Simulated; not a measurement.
# 2 NaCl + 6 C2H4 in a periodic box: molecular dynamics

Aim: see how the packed molecules move, order and perhaps react. The start is relaxed first. Runs: 160 steps of 0.5 fs under a Langevin thermostat at 350 K; 220 steps of 0.75 fs at constant energy, with velocities drawn for 350 K. The molecules were packed at random to 0.699 g/cm³.

Method: DFT PBE+D3(BJ), plane waves, PAW, scalar-relativistic, no spin polarisation.

### Step 1. The structure to begin with

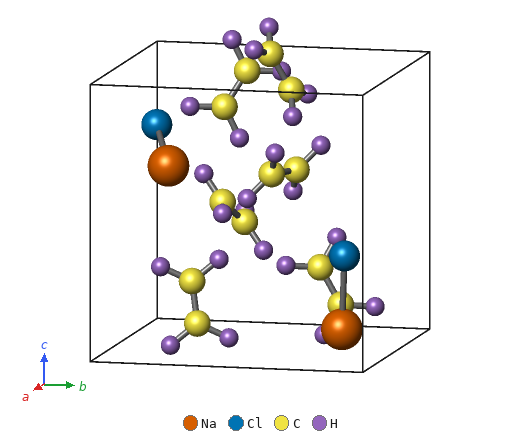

The starting structure, seen slightly off an axis (sodium orange, chlorine blue, carbon yellow, hydrogen purple). Each atom of the cell is drawn once.

Its coordinates follow in the input file.

### Step 2. Preparing the start

Contents of input.yaml:

```yaml
crystal:
  lattice:
    - [8.783302, 0.0, 0.0]
    - [0.0, 8.783302, 0.0]
    - [0.0, 0.0, 8.783302]
  atoms:
    - { symbol: Na, position: [0.6932396, 0.1966643, 0.6503888] }
    - { symbol: Cl, position: [0.4643649, 0.0975985, 0.759498] }
    - { symbol: Na, position: [0.8647055, 0.8750851, 0.1133126] }
    - { symbol: Cl, position: [0.8946976, 0.8919752, 0.3833453] }
    - { symbol: C, position: [0.2923387, 0.5485922, 0.8750922] }
    - { symbol: C, position: [0.3229669, 0.479664, 1.0070441] }
    - { symbol: H, position: [0.1772305, 0.5805057, 0.8437032] }
    - { symbol: H, position: [0.3812819, 0.5755627, 0.7937574] }
    - { symbol: H, position: [0.2340237, 0.4526934, 1.0883789] }
    - { symbol: H, position: [0.4380752, 0.4477505, 1.0384331] }
    - { symbol: C, position: [0.7287032, 0.2919921, 0.2436456] }
    - { symbol: C, position: [0.745345, 0.3155301, 0.0944159] }
    - { symbol: H, position: [0.6902732, 0.3814816, 0.3195956] }
    - { symbol: H, position: [0.7529165, 0.1823945, 0.2951794] }
    - { symbol: H, position: [0.7211317, 0.4251277, 0.0428821] }
    - { symbol: H, position: [0.783775, 0.2260406, 0.0184658] }
    - { symbol: C, position: [0.326186, 0.3050702, 0.4662547] }
    - { symbol: C, position: [0.2136908, 0.3586836, 0.3792438] }
    - { symbol: H, position: [0.4443485, 0.3336829, 0.4445154] }
    - { symbol: H, position: [0.3041261, 0.2306567, 0.5623257] }
    - { symbol: H, position: [0.2357508, 0.4330971, 0.2831728] }
    - { symbol: H, position: [0.0955283, 0.3300709, 0.4009831] }
    - { symbol: C, position: [0.0398889, 0.3247321, 0.8959853] }
    - { symbol: C, position: [0.0872485, 0.2530738, 0.7705954] }
    - { symbol: H, position: [-0.0035098, 0.440301, 0.8922396] }
    - { symbol: H, position: [0.0428292, 0.2703794, 1.0068491] }
    - { symbol: H, position: [0.0843082, 0.3074265, 0.6597315] }
    - { symbol: H, position: [0.1306472, 0.1375049, 0.774341] }
    - { symbol: C, position: [0.442485, 0.6915528, 0.2639198] }
    - { symbol: C, position: [0.4458555, 0.7679656, 0.1325799] }
    - { symbol: H, position: [0.3943453, 0.7407809, 0.3664518] }
    - { symbol: H, position: [0.4877454, 0.5770466, 0.273589] }
    - { symbol: H, position: [0.4005952, 0.8824718, 0.1229107] }
    - { symbol: H, position: [0.4939953, 0.7187375, 0.0300479] }
    - { symbol: C, position: [0.7632777, 0.5925802, 0.6469927] }
    - { symbol: C, position: [0.6220505, 0.6485583, 0.6423237] }
    - { symbol: H, position: [0.8428171, 0.6244026, 0.735956] }
    - { symbol: H, position: [0.804386, 0.5129367, 0.5620181] }
    - { symbol: H, position: [0.5809423, 0.7282017, 0.7272983] }
    - { symbol: H, position: [0.5425111, 0.6167358, 0.5533604] }
basis:
  ecutwfc: 420.0
kpoints:
  mp_grid: { grid: [1, 1, 1] }
hamiltonian:
  xc: pbe
  dispersion: d3bj
scf:
  occupations: { method: fermi_dirac, width: 0.05 }
  lower_state_search: "off"
relax:
  f_tol: 0.3
  max_steps: 15
  adjacent_minimum: "off"
```

Started as:

```bash
$ dft run input.yaml --threads 1 --pin off --max-ram 3072MiB --backend cpu --events-out ev --progress --plain --runs-dir out
```

Standard output, cut to the lines that bear on the results:

```text
Warning: RAYON_NUM_THREADS=1 ignored (pool sized by the plan → 1); use --threads N
[...]
Pseudopotentials: kind: paw
Pseudopotential: Na, paw, valence charge 9, recommended cutoff 420 eV (normal), Na.paw
Pseudopotential: Cl, paw, valence charge 7, recommended cutoff 420 eV (normal), Cl.paw
Pseudopotential: C, paw, valence charge 4, recommended cutoff 420 eV (normal), C.paw
Pseudopotential: H, paw, valence charge 1, recommended cutoff 420 eV (normal), H.paw
Functional definition: PBE
[...]
Crystal: 40 atoms, lattice volume = 677.600 Å³
Basis set: ecut = 420 eV, 13205 PW (Γ), exchange–correlation on 120×120×120 points (8 copies of the dense FFT grid, shifted against one another)
[...]
Symmetry: 1 space group operations
Space group: P1 (ITA 1), of the structure as read, at distance tolerance 8.8e-5 Å
k-points: 1
[...]
SCF iter   1: F=—  HF=-8528.984442 eV  |F-HF|=—  |Δ(HF+E_count)|=         —  Δρ=3.38e-3  dr2=1.43e-1  ethr=1.77e-3  ⟨swp⟩=6.0  Hψ=417  notcnv=0  defer=17
[...]
relax step   1: F+E_penalty+E_count = -8528.95512720 eV  Δ(F+E_penalty+E_count) = +0.000e0 eV  max|allowed force component| = 7.755e-1 eV/Å  Δτ_max = 0.0000 Å  (6 SCF iters, dr2 threshold 1.00e-4 eV, accepted)
[...]
relax step   5: F+E_penalty+E_count = -8530.20502157 eV  Δ(F+E_penalty+E_count) = -2.769e-1 eV  max|allowed force component| = 4.024e-1 eV/Å  Δτ_max = 0.1949 Å  (8 SCF iters, accepted)
[...]
relax step   6: F+E_penalty+E_count = -8530.42342648 eV  Δ(F+E_penalty+E_count) = -2.184e-1 eV  max|allowed force component| = 3.456e-1 eV/Å  Δτ_max = 0.1956 Å  (5 SCF iters, dr2 threshold 1.00e-4 eV, accepted)
```

### Step 3. The output, continued: start relaxed

Output, continued:

```text
preconditioner: auto → Resta (q_TF=auto, 1.996 Å⁻¹)  ε∞=2.1  [insulator: Δε(μ)=3.640 eV  Ē_g=13.038 eV  σ=0.050 eV  W_gap=1.00  n_scr=80 (ndim 8)  ℏωp=13.4 eV  f_vac=0.329  D(μ)=0.00/eV (n_scr^D=0)  ε∞_Penn≈2.1  vacuum switching on, ρ_ref=1.2e-2 e/Å³]
relax step   7: F+E_penalty+E_count = -8530.62171195 eV  Δ(F+E_penalty+E_count) = -1.983e-1 eV  max|allowed force component| = 2.984e-1 eV/Å  Δτ_max = 0.1955 Å  (8 SCF iters, accepted)
preconditioner: auto → Resta (q_TF=auto, 1.996 Å⁻¹)  ε∞=2.0  [insulator: Δε(μ)=3.892 eV  Ē_g=13.065 eV  σ=0.050 eV  W_gap=1.00  n_scr=80 (ndim 8)  ℏωp=13.4 eV  f_vac=0.333  D(μ)=0.00/eV (n_scr^D=0)  ε∞_Penn≈2.0  vacuum switching on, ρ_ref=1.2e-2 e/Å³]
relax step   8: F+E_penalty+E_count = -8530.79668869 eV  Δ(F+E_penalty+E_count) = -1.750e-1 eV  max|allowed force component| = 3.120e-1 eV/Å  Δτ_max = 0.1955 Å  (8 SCF iters, accepted)
preconditioner: auto → Resta (q_TF=auto, 1.996 Å⁻¹)  ε∞=2.0  [insulator: Δε(μ)=4.156 eV  Ē_g=13.093 eV  σ=0.050 eV  W_gap=1.00  n_scr=80 (ndim 8)  ℏωp=13.4 eV  f_vac=0.338  D(μ)=0.00/eV (n_scr^D=0)  ε∞_Penn≈2.0  vacuum switching on, ρ_ref=1.2e-2 e/Å³]
relax step   9: F+E_penalty+E_count = -8530.96524712 eV  Δ(F+E_penalty+E_count) = -1.686e-1 eV  max|allowed force component| = 3.135e-1 eV/Å  Δτ_max = 0.1953 Å  (8 SCF iters, accepted)
preconditioner: auto → Resta (q_TF=auto, 1.996 Å⁻¹)  ε∞=2.0  [insulator: Δε(μ)=4.337 eV  Ē_g=13.116 eV  σ=0.050 eV  W_gap=1.00  n_scr=80 (ndim 8)  ℏωp=13.4 eV  f_vac=0.341  D(μ)=0.00/eV (n_scr^D=0)  ε∞_Penn≈2.0  vacuum switching on, ρ_ref=1.2e-2 e/Å³]
relax step  10: F+E_penalty+E_count = -8531.11268167 eV  Δ(F+E_penalty+E_count) = -1.474e-1 eV  max|allowed force component| = 2.470e-1 eV/Å  Δτ_max = 0.1939 Å  (5 SCF iters, dr2 threshold 9.83e-5 eV, accepted)
preconditioner: auto → Resta (q_TF=auto, 1.996 Å⁻¹)  ε∞=2.0  [insulator: Δε(μ)=4.349 eV  Ē_g=13.116 eV  σ=0.050 eV  W_gap=1.00  n_scr=80 (ndim 8)  ℏωp=13.4 eV  f_vac=0.342  D(μ)=0.00/eV (n_scr^D=0)  ε∞_Penn≈2.0]
relax step  11: F+E_penalty+E_count = -8531.11268404 eV  Δ(F+E_penalty+E_count) = -2.369e-6 eV  max|allowed force component| = 2.473e-1 eV/Å  Δτ_max = 0.0000 Å  (4 SCF iters, accepted)
preconditioner: auto → Resta (q_TF=auto, 1.996 Å⁻¹)  ε∞=2.0  [insulator: Δε(μ)=4.388 eV  Ē_g=13.139 eV  σ=0.050 eV  W_gap=1.00  n_scr=80 (ndim 8)  ℏωp=13.4 eV  f_vac=0.343  D(μ)=0.00/eV (n_scr^D=0)  ε∞_Penn≈2.0  vacuum switching on, ρ_ref=1.3e-2 e/Å³]
relax step  12: F+E_penalty+E_count = -8531.23806114 eV  Δ(F+E_penalty+E_count) = -1.254e-1 eV  max|allowed force component| = 1.189e-1 eV/Å  Δτ_max = 0.1948 Å  (8 SCF iters, accepted)
eigensolver tolerance schedule calibrated: the retry pair's looser diagonalisation under-reported the residual by θ = 0.06 (0.12/decade); ethr = c·dr2/N_el runs at the constant in force after the calibration composes with the one it found (an armed cap, an earlier calibration), c = 7.2e-2
preconditioner: auto → Resta (q_TF=auto, 1.996 Å⁻¹)  ε∞=2.0  [insulator: Δε(μ)=4.445 eV  Ē_g=13.141 eV  σ=0.050 eV  W_gap=1.00  n_scr=80 (ndim 8)  ℏωp=13.4 eV  f_vac=0.342  D(μ)=0.00/eV (n_scr^D=0)  ε∞_Penn≈2.0]
relax step  13: F+E_penalty+E_count = -8531.36901844 eV  Δ(F+E_penalty+E_count) = -1.310e-1 eV  max|allowed force component| = 1.041e-1 eV/Å  Δτ_max = 0.1937 Å  (9 SCF iters, accepted)
Free energy (F): -8531.369018 eV
Harris-Foulkes:  -8531.369018 eV  (|F-HF|=3.98e-9)
Internal energy: -8531.369018 eV  (E = F + TS)
E sigma→0 (E₀):  -8531.369018 eV
Fermi energy:    -0.642853 eV
--- Per-component energies (eV) ---
  E_band       = -1215.722980
  E_kinetic    = 1970.815834
  E_local      = -8728.461608  (includes V_loc(G=0)·N_el)
  E_nonlocal   = 659.286998
  E_hartree    = 3190.674299
  E_xc         = -1078.472638
  E_vxc        = -1326.667804  (∫ρ·V_xc dr)
  E_paw        = -3050.879849  (= ΣΔE_a)
  E_vpaw       = -172.010392  (= ΣTr[D̂ρ^β])
  E_aug_tail   = -0.032402  (compensation charges beyond the density's cutoff)
  E_ewald      = -1492.588683
  E_disp       = -1.710970  (pairwise vdW)
  E_smearing   = -0.000000  (= −TS)
  E_closure    = -0.000000  (closes the sum)
  Σ components = -8531.369018   (vs F -8531.369018, Δ=0.00e0)
--- Forces (eV/Å), atoms counted from 1 ---
  atom   1  Na     0.04082274    -0.06048903     0.01846841
  atom   2  Cl     0.03609811    -0.01638953     0.06248431
  atom   3  Na    -0.01584341    -0.00684829     0.01646288
  atom   4  Cl     0.02394351     0.04858491    -0.02911560
  atom   5  C     -0.00997073    -0.02487048    -0.03877515
  atom   6  C     -0.00466397     0.00090603     0.00997225
  atom   7  H      0.00534364     0.00704952    -0.00773794
  atom   8  H     -0.01089820    -0.00791781    -0.01694807
  atom   9  H     -0.00206675    -0.01149688    -0.01223898
  atom  10  H     -0.02165248    -0.01909785    -0.03389739
  atom  11  C      0.00646446     0.00898421    -0.01025286
  atom  12  C     -0.03903016     0.02720444    -0.00992302
  atom  13  H      0.03409038     0.02493253    -0.00231368
  atom  14  H      0.00355220     0.06287256     0.00927310
  atom  15  H     -0.01058590     0.05230509     0.03009382
  atom  16  H     -0.02295991     0.02305431     0.03924685
  atom  17  C      0.01835336    -0.01432076    -0.00096398
  atom  18  C     -0.02856680     0.02766447    -0.02378097
  atom  19  H     -0.03115274    -0.01039866     0.02936866
  atom  20  H      0.02252668     0.01568580    -0.03925866
  atom  21  H     -0.00924819    -0.01506088     0.02208551
  atom  22  H      0.03974900    -0.00877792    -0.02166945
  atom  23  C      0.10120127     0.03444547    -0.00096428
  atom  24  C      0.10414676     0.05661183    -0.01279274
  atom  25  H     -0.06827225    -0.06984551    -0.01773798
[...]
  atom  26  H     -0.08097393    -0.06809915    -0.02073641
  atom  27  H     -0.04088001    -0.05665062     0.00724687
  atom  28  H     -0.04506276    -0.04030313    -0.01959533
  atom  29  C      0.02492961     0.07000532    -0.03309844
  atom  30  C     -0.05322298    -0.02190419     0.02256087
  atom  31  H      0.01712264     0.00143642    -0.01522226
  atom  32  H     -0.00442844     0.02480275    -0.00031879
  atom  33  H     -0.03697712    -0.01023735     0.04013288
  atom  34  H     -0.05295451     0.00952016     0.04380009
  atom  35  C      0.05459805     0.03740677    -0.03241788
  atom  36  C      0.01515482     0.02785673    -0.02927044
  atom  37  H     -0.00352722    -0.00993593    -0.00425751
  atom  38  H      0.01780024    -0.02555679     0.04320586
  atom  39  H      0.00913861    -0.03466424     0.01556840
  atom  40  H      0.01791620    -0.02843163     0.02329243
  max |Σ_I F_I| component: 3.27e-5 eV/Å
--- Relaxed structure (13 steps of the walk, 13 accepted, 0 SCFs on fresh bases) ---
  F+E_penalty+E_count = -8531.36901844 eV   max|allowed force component| = 1.041e-1 eV/Å
  atoms:
    - { symbol: Na, position: [0.7878610679363153, 0.06808851982180206, 0.6416954896185761] }
    - { symbol: Cl, position: [0.628575627057735, 0.003997671455544416, 0.8730325816743703] }
    - { symbol: Na, position: [0.7247188219916314, 0.9332573604646485, 0.14395717165314367] }
    - { symbol: Cl, position: [0.8836826614018953, 0.9678173281356831, 0.3860552652505234] }
    - { symbol: C, position: [0.2975504818887906, 0.5484165438734254, 0.8462450428197792] }
    - { symbol: C, position: [0.32325557781012176, 0.46820661842296585, 0.9720474069613279] }
    - { symbol: H, position: [0.18626331761459952, 0.5979139231595431, 0.8217512431722817] }
    - { symbol: H, position: [0.386351071604662, 0.5670898571892482, 0.7617869239437677] }
    - { symbol: H, position: [0.2343720987797678, 0.44944521891284533, 1.0565505803936144] }
    - { symbol: H, position: [0.43382552565250077, 0.4176511352876076, 0.9971674410841672] }
    - { symbol: C, position: [0.7226081868542391, 0.33212286279436487, 0.25795041337329605] }
    - { symbol: C, position: [0.7132844889766208, 0.34691787084093606, 0.10722194063136295] }
    - { symbol: H, position: [0.7059711636352825, 0.42913019743675984, 0.3338034035409948] }
    - { symbol: H, position: [0.7498798718145423, 0.22264522801882178, 0.31086713018420464] }
    - { symbol: H, position: [0.6887605276768755, 0.455995737531142, 0.053045027528792255] }
    - { symbol: H, position: [0.7270682653223515, 0.25085474028167, 0.02936615176508846] }
    - { symbol: C, position: [0.3312445304981909, 0.30559322416076473, 0.46297136334536915] }
    - { symbol: C, position: [0.21269234001988135, 0.35822551749878345, 0.3843689118755356] }
    - { symbol: H, position: [0.44441235363417236, 0.35545272876191736, 0.4500859434347023] }
    - { symbol: H, position: [0.32079857357145475, 0.21099721066322935, 0.5429317092146041] }
    - { symbol: H, position: [0.2242986233791803, 0.45438351521728737, 0.3065657979146247] }
    - { symbol: H, position: [0.09940716767048341, 0.30775561047737576, 0.39377602875895096] }
    - { symbol: C, position: [0.006575709156807867, 0.27860641430288235, 0.881299326207089] }
    - { symbol: C, position: [0.055554209283380056, 0.21523809919771367, 0.7524320327203788] }
    - { symbol: H, position: [-0.0439156143952204, 0.39210001646767245, 0.8827304450026192] }
    - { symbol: H, position: [0.022514105603866578, 0.22468005612798647, 0.9919844519496471] }
    - { symbol: H, position: [0.04957767485750406, 0.27642613940729893, 0.6443769105031497] }
    - { symbol: H, position: [0.11494984683485361, 0.10606028323930253, 0.7517610564276749] }
    - { symbol: C, position: [0.4585594260612264, 0.7184758649178962, 0.2742730305776396] }
    - { symbol: C, position: [0.44500507870430855, 0.7951085106455749, 0.14365976340858053] }
    - { symbol: H, position: [0.4271162223532109, 0.7686558653369273, 0.38347442752531247] }
    - { symbol: H, position: [0.4992945016562464, 0.6010157250045538, 0.2761319030142148] }
    - { symbol: H, position: [0.4018335115408588, 0.9116555534035181, 0.13924416078769275] }
    - { symbol: H, position: [0.4734910394929701, 0.7440903564202733, 0.03412110414785812] }
    - { symbol: C, position: [0.7812129386552538, 0.588979093084184, 0.6481758968311214] }
    - { symbol: C, position: [0.6407863861153421, 0.6460334521395249, 0.6446476736937983] }
    - { symbol: H, position: [0.867779904528533, 0.6340600090269461, 0.7251352779175104] }
    - { symbol: H, position: [0.8176727493332865, 0.4988069739384861, 0.5708184444820713] }
    - { symbol: H, position: [0.6065395400384688, 0.7402849529105384, 0.7183469610840015] }
    - { symbol: H, position: [0.5556886253878098, 0.6030718140223557, 0.5649678655805644] }
```

Wall time 60 s (1 thread of Arm Neoverse V1, shared host); peak memory 0.56 GiB.

Step by step:

```csv
step,energy from step 1 (eV/cell),largest force component (eV/Å)
1,0.0000,0.7755
2,-0.2999,0.7955
3,-0.6702,0.3149
4,-0.9730,0.3454
5,-1.2499,0.4024
6,-1.4683,0.3456
7,-1.6666,0.2984
8,-1.8416,0.3120
9,-2.0101,0.3135
10,-2.1576,0.2470
11,-2.1576,0.2473
12,-2.2829,0.1189
13,-2.4139,0.1041
```

Step 1 is the start. Step 11 solves the same geometry again.

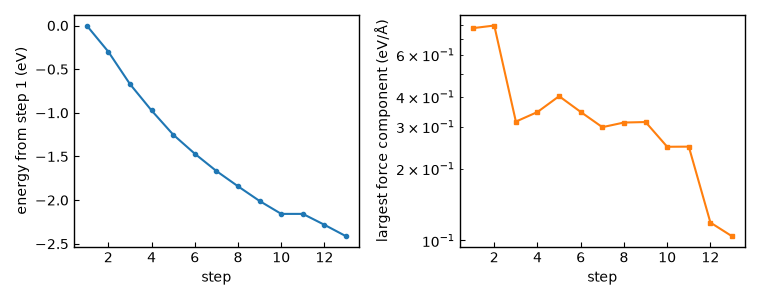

How energy and force went from step to step.

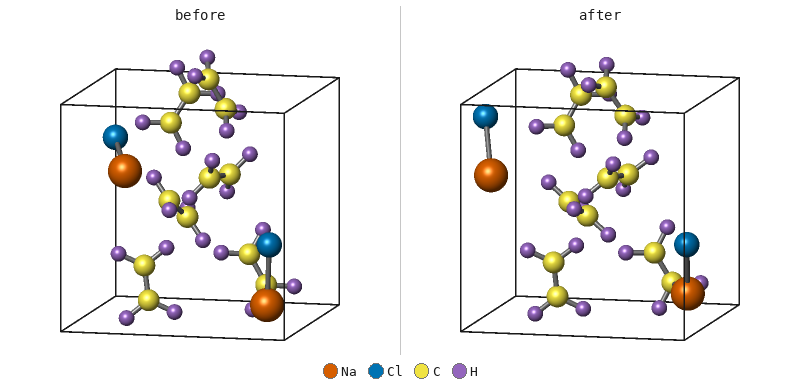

The structure before (left) and after (right), drawn at the same scale. Each atom of the cell is drawn once.

Largest move: Cl2, 1.94 Å.

(Continued in part 2 of 3.)
